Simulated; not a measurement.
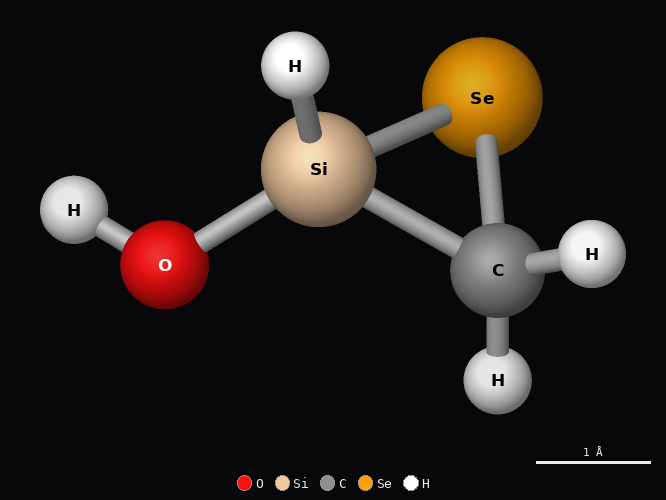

Starting geometry of the run.

The calculation was set up as follows.

```yaml
crystal:
  periodic: [false, false, false]
  atoms:
    - {symbol: O, position_ang: [-1.593024, 0.739828, -0.456828]}
    - {symbol: Si, position_ang: [-0.000605, 0.592345, -0.124408]}
    - {symbol: C, position_ang: [0.527487, -0.997835, 0.589902]}
    - {symbol: Se, position_ang: [1.322460, -0.767839, -1.275720]}
    - {symbol: H, position_ang: [-1.870421, 1.386269, -1.107507]}
    - {symbol: H, position_ang: [0.580800, 1.865255, 0.349114]}
    - {symbol: H, position_ang: [-0.174647, -1.824803, 0.620237]}
    - {symbol: H, position_ang: [1.300050, -1.050320, 1.349409]}
basis:
  gaussian: {orbitals: "6-31G*"}
hamiltonian: {xc: {name: PBE}, dispersion: d3bj}
md: {timestep: 1 fs, n_steps: 30, ensemble: nve, temperature: 700, initial_velocities: maxwell_boltzmann, seed: 699}
```

It was started with:

```sh
dft run in.yaml --threads 4 --pin off --events-out ev --progress --plain --max-ram 10444MiB
```

Result (its end):

```
mean field -76351.31554093 eV, -2805.8590933486 hartree, gradient 2.7e-5 eV, S^2 0.000000; 1 other end points of the search recorded, 0 dependent functions left out
the calculation of the forces begins
reference -76351.31557362 eV, -2805.8590945500 hartree; 33, 33 occupied and 59, 59 virtual orbitals, 1052 factors
md step    30: t =    30.00 fs  T =   450.7 K  F+E_penalty+E_count = -76351.49971546 eV  E_kin = 0.349571 eV  conserved = -76351.15014466 eV  (50 SCF iters, 3 dispersion substeps)
Total energy: -76351.49974815 eV, -2805.8658628393 hartree
Atom 0 at    -1.613439     0.727556    -0.440607 Å, force    -0.126110    -0.162468    -0.041220 eV/Å
Atom 1 at     0.035296     0.654626    -0.111264 Å, force    -1.202740    -1.445907    -0.257308 eV/Å
Atom 2 at     0.493183    -1.060718     0.601837 Å, force    -0.374306     0.891266    -0.640357 eV/Å
Atom 3 at     1.325833    -0.772282    -1.281914 Å, force     0.040584     0.189152     0.018335 eV/Å
Atom 4 at    -1.980324     0.954309    -1.317525 Å, force     0.343267    -0.060458     0.105936 eV/Å
Atom 5 at     0.262187     2.027164     0.338457 Å, force     0.879795     0.390079     0.377487 eV/Å
Atom 6 at    -0.275753    -1.855279     0.597333 Å, force     0.202148     0.280486     0.020714 eV/Å
Atom 7 at     1.297912    -1.192920     1.312391 Å, force     0.237362    -0.082149     0.416414 eV/Å
Dipole moment:    -0.140189     0.186805     0.026105 e Å
```

Self-consistency was reached.

The calculation behind this (8 atoms in its input) needed 28 s of wall time on 4 threads of Arm Neoverse V1. The host was shared with other jobs. The program was a development build.
